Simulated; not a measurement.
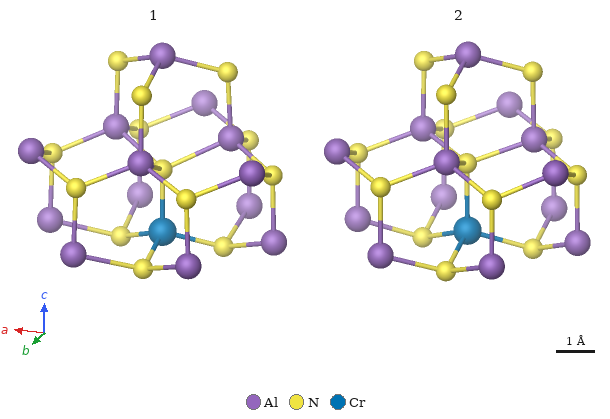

Two geometries of a defect cell of composition Al47N48Cr (cell charge +3), drawn at one scale. One is the start of a relaxation, the other its converged end. The picture is a ball-and-stick view of the atoms within 4.2 Å of the atom that moves most (axes of the cell of the calculation (origin shifted)), seen from a free direction.

Method: DFT, PBEsol, PAW, plane waves. (plane-wave cutoff 420 eV; k-point mesh 1 × 1 × 1; mesh shifted by (0.25, 0.25, 0.25); no spin polarisation; atoms relaxed in a fixed cell; force threshold 0.03 eV/Å; at most 80 steps)

Which of the two is the end point?

Answer. Structure 1 is the relaxed one. After 5 geometry steps the energy has fallen by 3.216 eV per cell of the calculation. The largest force component goes from 3.4 to 0.013 eV/Å. An N atom moves most: 0.18 Å roughly along −c. By element the largest moves are N 0.18 Å, Al 0.11 Å, Cr 0.04 Å. The cell stays as it was. Near-neighbour distances that change, for instance: Al–N 1.859 → 2.018 Å, Cr–N 1.912 → 1.758 Å, Al–N 1.882 → 2.026 Å, Cr–N 1.888 → 1.757 Å. Bond angles that change, for instance: Al–N–Al 113.1° → 106.9°, Al–N–Cr 105.9° → 112.0°, N–Al–N 112.3° → 106.5°. The run took 4.7 s on 1 × NVIDIA GB200 with 8 threads of Arm Neoverse-V2, peak memory 1.9 GiB.

Limits of the set-up: an element that often carries a moment was run without spin polarisation; the cell is charged, on a uniform background, and energies carry no finite-size correction.
